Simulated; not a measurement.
# Electronic density of states of glassy 44SiO₂-29B₂O₃-14K₂O-14Na₂O (mol %)

Glassy 44SiO₂-29B₂O₃-14K₂O-14Na₂O (mol %). The cell has 211 atoms. It was melted and quenched with a classical force field, then relaxed with the functional used here. Computed with revPBE (a plane-wave cutoff of 420 eV and the Γ point alone). The curves show what each element contributes.

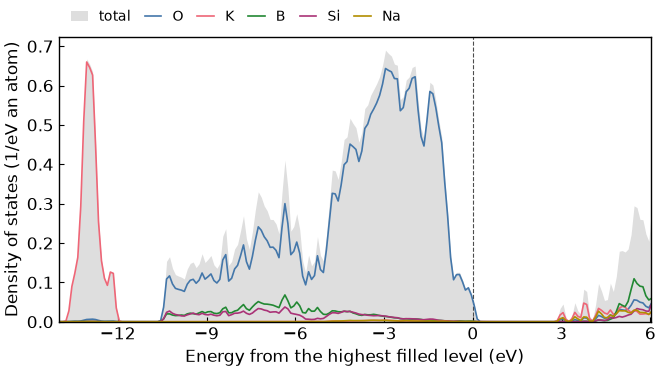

The gap between the highest filled and the lowest empty level is 3.0 eV. Only the Γ point was run; other k-points may narrow this a little. The uppermost 1.5 eV of filled states are almost all O p. Above the gap the curves fall short of the total, since atomic orbitals describe the empty states only in part. From −13.7 to −12.1 eV lie the K p states, 6 electrons an atom. Gaps from revPBE are as a rule too small. This cell is one sample of the disorder; single levels at the edges of the gap, and with them its width, differ from sample to sample.

Cost of the run (SCF and DOS, revPBE, K16Na16Si26B34O119, 211 atoms, k-mesh 1×1×1, cutoff 420 eV): 3.3 min of wall time on 4 threads of Arm Neoverse V1, shared host.
